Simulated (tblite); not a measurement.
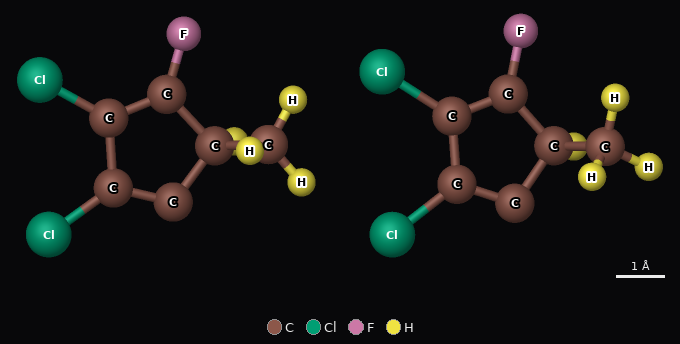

Two geometries of C₆H₄Cl₂F (multiplicity 2), drawn at one scale. One is the start of a relaxation, the other its converged end. The picture is a ball-and-stick view, seen face on.

The calculation used GFN2-xTB geometry optimisation, gas phase (tblite 0.8.0). 

Which of the two is the end point?

The left one is the relaxed one. After 60 geometry steps the energy has fallen by 0.524 eV. An H atom moves most after the best rigid fit: 0.57 Å. Largest moves by element: H 0.57 Å, Cl 0.21 Å, F 0.19 Å, C 0.13 Å. Some distances before and after: C–Cl 1.772 → 1.699 Å, C–H 1.135 → 1.086 Å, C–C 1.448 → 1.488 Å, C–C 1.302 → 1.342 Å. Bond angles that change, for instance: C–C–Cl 124.7° → 131.4°, C–C–C 108.0° → 114.6°, C–C–C 106.9° → 113.5°. Among other motions, torsion angles change about C–C by about 30°. Cost: 0.48 s on 1 thread of Arm Neoverse V1, on a shared host.
